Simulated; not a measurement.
# GaSe and InSe: how the bands change down the column

GaSe and InSe in single layers of one structure, both computed with PBE. They differ in one element alone, Ga and In, which stand in one column of the periodic table. Each panel has its zero at its own valence-band top.

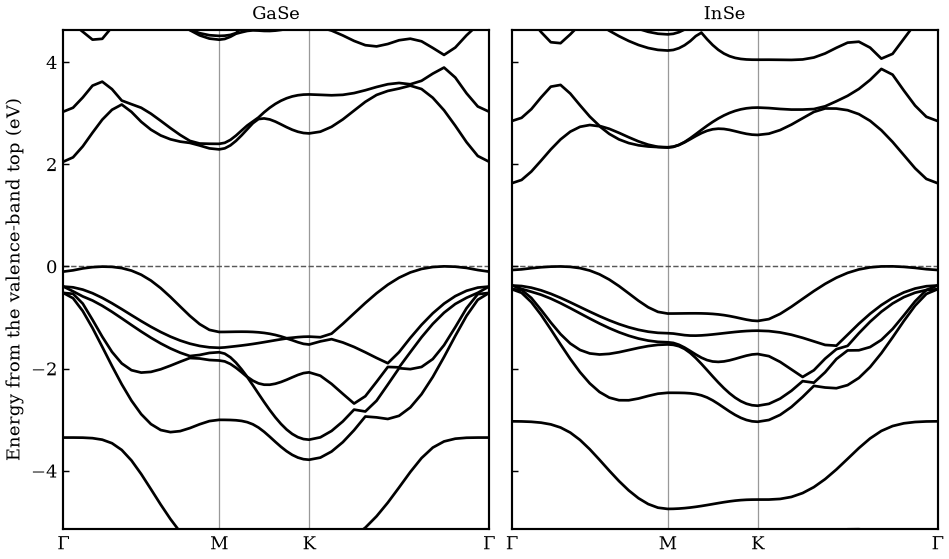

| compound | a (Å) | gap on the path (eV) | kind | valence top | conduction bottom |
| --- | --- | --- | --- | --- | --- |
| GaSe | 3.77 | 2.05 | indirect | between Γ and K (about 25 % of the way from Γ) | Γ |
| InSe | 4.03 | 1.63 | indirect | between Γ and K (about 25 % of the way from Γ) | Γ |

From GaSe to InSe the gap falls, from 2.05 to 1.63 eV. Both gaps are indirect on this path. Spin–orbit coupling is left out, which matters most for the heaviest of them.

Wall times of the underlying runs (SCF, bands and DOS, PBE-D3(BJ), 4 atoms, k-mesh 12×12×1, cutoff 420 eV), on shared hosts:

| formula | hardware | wall time |
| --- | --- | --- |
| GaSe | 4 threads of Arm Neoverse V2 | 18 s |
| InSe | 2 threads of Arm Neoverse V1 | 26 s |
